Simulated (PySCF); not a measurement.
```xyz
21

C    -3.7317   -0.1698    0.1873
C    -2.7851    0.9469    0.5783
S    -1.1211    0.3400    1.0123
Si   -0.3145   -0.2210   -0.9088
Si    1.9833   -0.2548   -0.5923
Si    2.7033   -2.1358    0.5856
Si    2.7863    1.7828    0.2134
H    -3.7935   -0.9075    0.9847
H    -4.7263    0.2349    0.0065
H    -3.3868   -0.6650   -0.7182
H    -3.1366    1.4592    1.4737
H    -2.6712    1.6744   -0.2257
H    -0.9717   -1.4783   -1.2852
H    -0.8884    0.7752   -1.8203
H     2.4728   -0.4036   -1.9857
H     3.4611   -1.7680    1.7844
H     1.5916   -2.9838    1.0207
H     3.5862   -2.9877   -0.2154
H     2.2067    2.9330   -0.4853
H     2.4870    1.9470    1.6354
H     4.2397    1.8990    0.0635
```

Geometry: GFN2-xTB.

These are results of PySCF, PBE0/pcSseg-1, SCF density, gas phase, non-relativistic, not measurements.

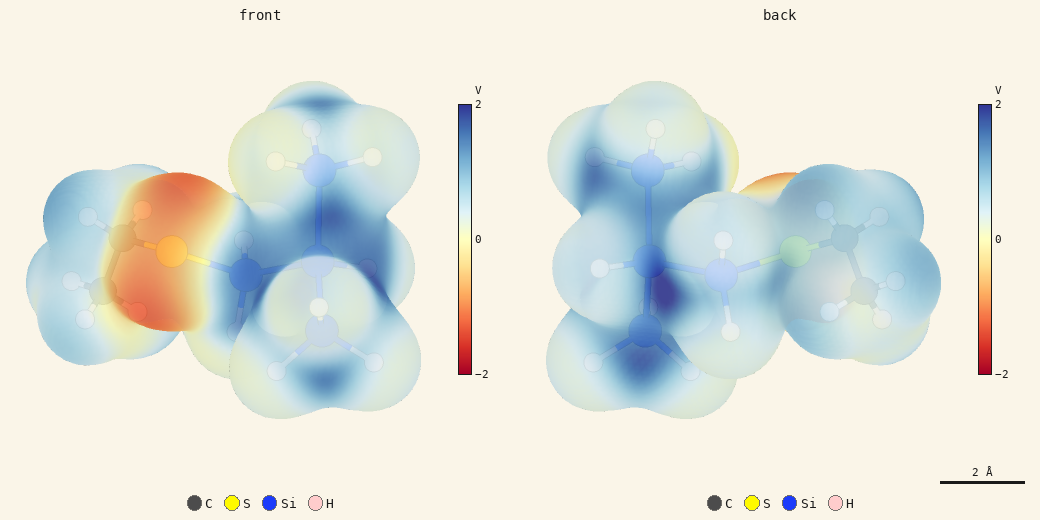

C₂H₁₄SSi₄ (SMILES CCS[SiH2][SiH]([SiH3])[SiH3]). The molecular electrostatic potential painted on the density surface at 0.004 e/bohr³, seen from the front and from behind; red is negative and blue positive.

Describe the electrostatic potential map.

The most negative region (about −1.2 V) lies over S3, the most positive (about +1.9 V) over Si4.

Timing: the PBE0/pcSseg-1 NMR shielding run behind this (21 atoms in its input) took 56 s of wall time on one thread of Arm Neoverse V2, with a peak memory of 1 GiB. The host was shared with other jobs, which can slow a run.
